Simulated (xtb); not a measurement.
# BNH3 (SMILES [BH]N): GFN2-xTB

What is the energy difference between two shapes of BNH3 at GFN2-xTB? 

Program for the calculation: xtb 6.7.1.

1 further run of the same task is left out (set aside as unsound or not needed).

### Step 1. The system as given

BNH3: 5 atoms, total charge 0, spin state doublet. As SMILES, `[BH]N`. Geometry: optimised at GFN2-xTB. This is one conformer, not always the lowest.

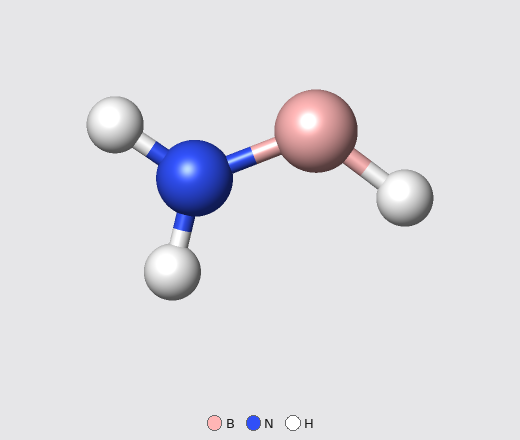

The structure, seen from a chosen angle (boron pink, nitrogen blue, hydrogen white).

### Step 2. Energy and one-electron properties at GFN2-xTB

Input file in.coord:

```
$coord angs
     0.7157360    -0.3563570     0.5316520  B
    -0.1587490     0.3886830    -0.2189250  N
     0.5466890    -1.5016800     0.7154490  H
    -0.9967120     0.0213310    -0.6613940  H
    -0.0571640     1.3743230    -0.4082830  H
$end
```

Command:

```console
$ xtb --chrg 0 -u 1 --ceh --gfn 2 --pop -- in.coord > xtb.out
```

Standard output, shortened:

```text
* xtb version 6.7.1
[...]
          :  # basis functions                  11          :
[...]
          :  # electrons                        11          :
[...]
          :  Hamiltonian                  GFN2-xTB          :
[...]
          :  net charge                          0          :
          :  unpaired electrons                  1          :
[...]
   *** convergence criteria satisfied after 10 iterations ***
[...]
         ::                     SUMMARY                     ::
         :::::::::::::::::::::::::::::::::::::::::::::::::::::
         :: total energy              -5.603392394731 Eh    ::
         :: gradient norm              0.000313124048 Eh/a0 ::
         :: HOMO-LUMO gap              2.365548158853 eV    ::
         ::.................................................::
         :: SCC energy                -5.677239391423 Eh    ::
         :: -> isotropic ES            0.024195345745 Eh    ::
         :: -> anisotropic ES          0.003166203858 Eh    ::
         :: -> anisotropic XC          0.003363270137 Eh    ::
         :: -> dispersion             -0.001180963012 Eh    ::
         :: repulsion energy           0.073846996692 Eh    ::
         :: add. restraining           0.000000000000 Eh    ::
         :: total charge               0.000000000000 e     ::
         :::::::::::::::::::::::::::::::::::::::::::::::::::::
[...]
         6        1.0000           -0.2483560              -6.7581 (HOMO)
         7                         -0.1614237              -4.3926 (LUMO)
[...]
     #   Z          covCN         q      C6AA      α(0)
     1   5 B        1.779     0.157    39.412    13.227
     2   7 N        2.561    -0.318    28.207     7.888
     3   1 H        0.938    -0.130     6.727     4.055
     4   1 H        0.860     0.142     1.458     1.892
     5   1 H        0.860     0.149     1.407     1.858
[...]
     #   Z sym  total        # sym  WBO       # sym  WBO       # sym  WBO
 ---------------------------------------------------------------------------
     1   5 B    2.477 --     2 N    1.461     3 H    0.970
     2   7 N    3.363 --     1 B    1.461     5 H    0.959     4 H    0.941
     3   1 H    0.982 --     1 B    0.970
     4   1 H    0.979 --     2 N    0.941
     5   1 H    0.978 --     2 N    0.959
 ---------------------------------------------------------------------------
[...]
molecular dipole:
                 x           y           z       tot (Debye)
 q only:       -0.110       0.422      -0.179
   full:       -0.449       0.484      -0.412       1.977
molecular quadrupole (traceless):
[...]
          | TOTAL ENERGY               -5.603392394731 Eh   |
          | GRADIENT NORM               0.000313124048 Eh/α |
          | HOMO-LUMO GAP               2.365548158853 eV   |
           -------------------------------------------------
[...]
```

Standard error:

```text
normal termination of xtb
```

It took 0.025 s on 1 thread of Intel Xeon 6975P-C (Granite Rapids), shared host.

Atomic charges (e):

```
atom  Mulliken     Ceh
  B1    +0.157  +0.067
  N2    -0.318  -0.162
  H3    -0.130  -0.095
  H4    +0.142  +0.085
  H5    +0.149  +0.105
```

### Step 3. The distorted shape at the same level

Input file mol.json:

```json
{"schema_name": "qcschema_molecule", "schema_version": 2, "symbols": ["B", "N", "H", "H", "H"], "geometry": [1.25985584, -0.92483574, 1.22277186, -0.41210391, 0.49965304, -0.35287612, 1.05374152, -2.7247413, 1.15598704, -1.54920504, 0.32022165, -1.43640728, 0.14363052, 2.3737001, -1.31975071], "molecular_charge": 0, "molecular_multiplicity": 2}
```

Command:

```console
$ xtb mol.json --lmo --gfn 2 --wbo > xtb.out 2> xtb.err
```

Standard output, shortened:

```text
* xtb version 6.7.1
[...]
          :  # basis functions                  11          :
[...]
          :  # electrons                        11          :
[...]
          :  Hamiltonian                  GFN2-xTB          :
[...]
          :  net charge                          0          :
          :  unpaired electrons                  0          :
[...]
   *** convergence criteria satisfied after 11 iterations ***
[...]
         ::                     SUMMARY                     ::
         :::::::::::::::::::::::::::::::::::::::::::::::::::::
         :: total energy              -5.503941790847 Eh    ::
         :: gradient norm              0.516016415892 Eh/a0 ::
         :: HOMO-LUMO gap              1.878035522963 eV    ::
         ::.................................................::
         :: SCC energy                -5.667934692314 Eh    ::
         :: -> isotropic ES            0.026633523257 Eh    ::
         :: -> anisotropic ES          0.002708743071 Eh    ::
         :: -> anisotropic XC          0.002582435322 Eh    ::
         :: -> dispersion             -0.001134714686 Eh    ::
         :: repulsion energy           0.163992901467 Eh    ::
         :: add. restraining           0.000000000000 Eh    ::
         :: total charge               0.000000000000 e     ::
         :::::::::::::::::::::::::::::::::::::::::::::::::::::
[...]
         6        1.0000           -0.2487128              -6.7678 (HOMO)
         7                         -0.1796963              -4.8898 (LUMO)
[...]
     #   Z          covCN         q      C6AA      α(0)
     1   5 B        1.797     0.158    39.316    13.210
     2   7 N        2.525    -0.365    29.452     8.060
     3   1 H        0.957    -0.081     4.944     3.475
     4   1 H        0.862     0.179     1.220     1.730
     5   1 H        0.823     0.109     1.726     2.061
[...]
molecular dipole:
                 x           y           z       tot (Debye)
 q only:        0.002       0.210      -0.173
   full:       -0.270       0.319      -0.509       1.675
molecular quadrupole (traceless):
[...]
          | TOTAL ENERGY               -5.503941790847 Eh   |
          | GRADIENT NORM               0.516016415892 Eh/α |
          | HOMO-LUMO GAP               1.878035522963 eV   |
           -------------------------------------------------
[...]
```

Standard error:

```text
normal termination of xtb
```

It also wrote xtblmoinfo:

```text
5
 5        1.2598558400       -0.9248357400        1.2227718600  0.1582638828E+00
 7       -0.4121039100        0.4996530400       -0.3528761200 -0.3649795061E+00
 1        1.0537415200       -2.7247413000        1.1559870400 -0.8145830900E-01
 1       -1.5492050400        0.3202216500       -1.4364072800  0.1789639304E+00
 1        0.1436305200        2.3737001000       -1.3197507100  0.1092100019E+00
    6    0.65895026   -0.17969630   -0.24871283   -5.66793469
 1       -1.1664948463        0.2732754946       -0.9997246861
 1       -0.0528807007        1.6417949200       -0.8559145927
 3        0.2970148325       -0.0340620354       -0.2619608343
 3       -0.4064110219        0.3990881443        0.4140000939
 1        1.0456188917       -2.3625864983        1.1758376360
 2        1.9385843277       -0.4640643895        1.6275773048
  0.919668  0.013787  0.022381  0.016992  0.027172
  0.840165  0.134734  0.001975  0.000232  0.022895
```

Wall time 0.025 s (1 thread of Intel Xeon 6975P-C (Granite Rapids), shared host).

Atomic charges (e):

```
atom  Mulliken
  B1    +0.158
  N2    -0.365
  H3    -0.081
  H4    +0.179
  H5    +0.109
```

### Step 4. Summary of results

At GFN2-xTB:

```
                                       quantity         value
                      first shape: total energy   -5.60339 Eh
                     first shape: dipole moment        1.98 D
       first shape: HOMO energy (partly filled)      -6.76 eV
                       first shape: LUMO energy      -4.39 eV
                 first shape: dispersion energy  -3.10 kJ/mol
    first shape: mean polarisability (D4 model)    28.9 bohr³
                  distorted shape: total energy   -5.50394 Eh
                 distorted shape: dipole moment        1.68 D
   distorted shape: HOMO energy (partly filled)      -6.77 eV
                   distorted shape: LUMO energy      -4.89 eV
             distorted shape: dispersion energy  -2.98 kJ/mol
distorted shape: mean polarisability (D4 model)    28.5 bohr³
         energy change with the atoms displaced      2.706 eV
```

What this shows: With the atoms displaced the energy rises by 2.71 eV (261 kJ/mol).
